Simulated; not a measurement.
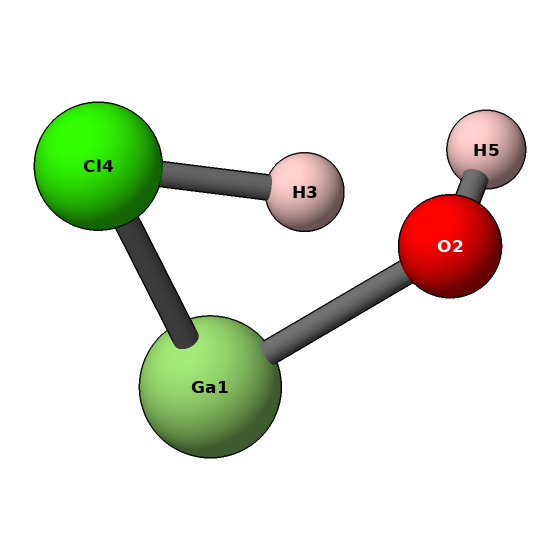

The questions are on Mulliken charges. Geometry: start. Level of theory: RKS PBE0-D4/def2-SVP.

Which atom carries the highest charge (most positive or least negative)?

Answer. Ga1 (0.33 e).

And the lowest?

Answer. O2 (−0.43 e).

Give the Mulliken charges atom by atom.

| atom | value (e) |
| --- | --- |
| Ga1 | 0.33 |
| O2 | −0.43 |
| H3 | 0.26 |
| Cl4 | −0.34 |
| H5 | 0.18 |

Mulliken values depend strongly on the basis set and can even reverse the polarity of a bond.

Run time: the PBE0-D4/def2-SVP run behind this (5 atoms in its input) took 27 s of wall time on 2 threads of Arm Neoverse V2. The host was shared, and the program was a development build.
